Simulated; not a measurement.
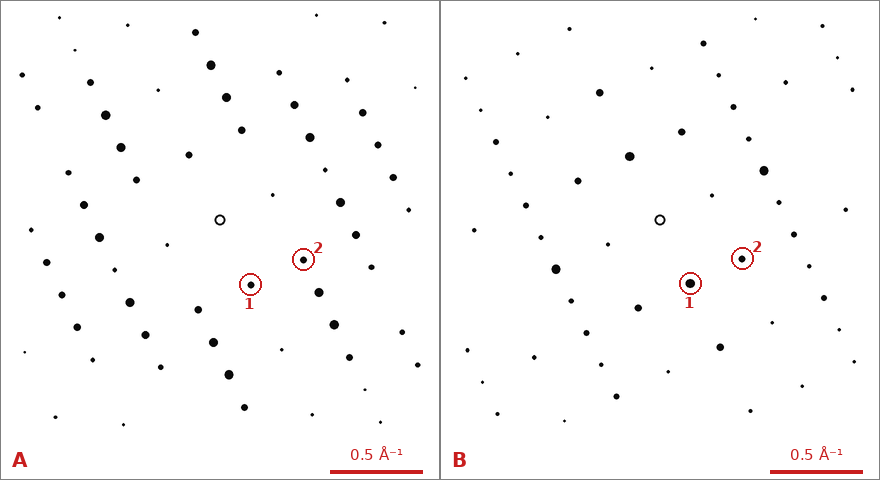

Kinematic electron diffraction patterns (200 kV, B = 0.5 Å², same scale) along [011] of the run's own cell, for the start and the end of one relaxation of LiPS3 with the program, DFT PBE, scalar-relativistic, plane waves, PAW. k mesh 6×6×6. The start is a generated model structure, and the relaxation ends in the nearest stationary point of its symmetry, not necessarily the ground state. Spot 1 is -2 0 0 and spot 2 is -2 -1 1 in both.

Start structure:

```
Li P S
1.0
     3.19953    1.84725    5.21317
    -3.19953    1.84725    5.21317
     0.00000   -3.69450    5.21317
Li P S
2 2 6
Direct
  0.75000 0.75000 0.75000
  0.25000 0.25000 0.25000
  0.50000 0.50000 0.50000
  0.00000 0.00000 0.00000
  0.22500 0.27500 0.75000
  0.27500 0.75000 0.22500
  0.77500 0.72500 0.25000
  0.25000 0.77500 0.72500
  0.72500 0.25000 0.77500
  0.75000 0.22500 0.27500
```

> Which pattern belongs to the start structure, and which to the relaxed one?

B is the start: its cell gives d(1) = 2.612 Å, d(2) = 2.023 Å and an angle of 39.2°. A is the relaxed structure, with d(1) = 2.558 Å (-2.1 %), d(2) = 1.987 Å (-1.8 %) and 39.0°.

> Name reflections whose intensity changes strongly on relaxation.

4 -2 2 fades out of sight; 3 1 -1, 1 3 -3, 0 3 -3 come into sight; 4 1 -1 goes from 0.6 to 100 % of the strongest spot; 4 0 0 goes from 47 to 0.54 % of the strongest spot; 0 2 -2 goes from 94 to 4.8 % of the strongest spot.

> What did the relaxation do to the structure and the energy?

The volume changed by -9.3 % to 16.76 Å³ an atom; with the mean shift removed, the atoms moved by up to 0.58 Å relative to the cell; the space group stayed R-3c (No. 167); the free energy fell by 190 meV an atom. Relaxed cell: a = 6.077 Å, b = 6.077 Å, c = 6.077 Å, α = 62.54°, β = 62.54°, γ = 62.54°.

Cost: the PBE cell relaxation behind this (10 atoms in its input) took 1.8 min of wall time on one thread of Arm Neoverse V1, with a peak memory of 0.51 GiB. Launch command: `dft run input.yaml --threads 1 --pin off --max-ram 2560MiB --backend cpu --events-out ev --progress --plain --runs-dir out`. The host was shared with other jobs. The program was a development build.
